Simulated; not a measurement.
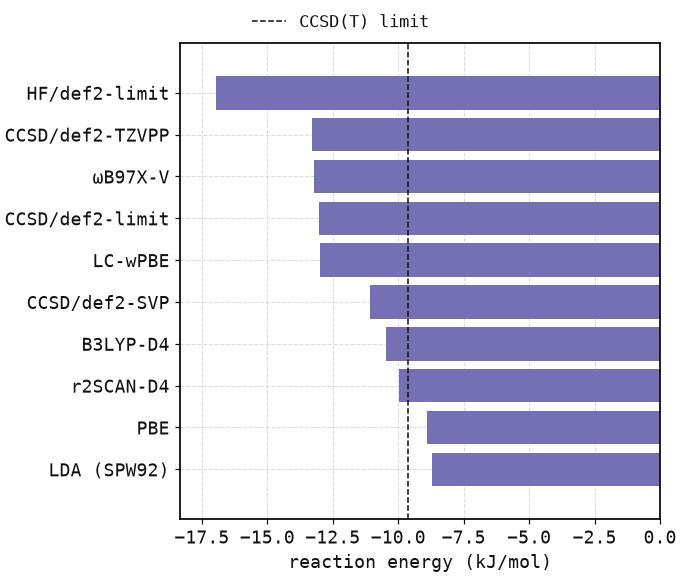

Electronic reaction energy of TiIF₃ ([F][Ti]([F])([F])[I]) + HBr (Br) → TiBrF₃ ([F][Ti]([F])([F])[Br]) + HI (I) (SMILES in brackets) at several levels (functionals in def2-TZVPP unless a basis is named), isolated molecules at PBE0-D4 triple-zeta geometries, minima by their frequencies, no zero-point or thermal terms. The line is frozen-core CCSD(T) at the basis limit (MP2 extrapolated from triple and quadruple zeta, plus CCSD(T) less MP2 in a smaller set). No dispersion term is added to LC-wPBE and PBE. The distance of CCSD/def2-TZVPP and CCSD/def2-SVP to the limit includes basis error. Core potentials past Kr.

**Which level comes closest to the line (CCSD(T) limit), and which misses most?**

Closest r2SCAN-D4 (−10.0 kJ/mol), against −9.6 kJ/mol; farthest HF/def2-limit (−17.0 kJ/mol).

**What do zero-point energy and temperature add?**

Zero-point change −1.3 kJ/mol; at 298.15 K and 1 bar the CCSD(T) limit plus thermal terms gives an enthalpy of reaction of −11.3 and a free energy of −11.1 kJ/mol (harmonic PBE0-D4 modes, ideal gas).

Note: no scalar relativity up to krypton; outer-core shells are correlated without core-valence functions, which makes the correlated values less sure; spin-orbit coupling is left out, and with I it can shift these values.
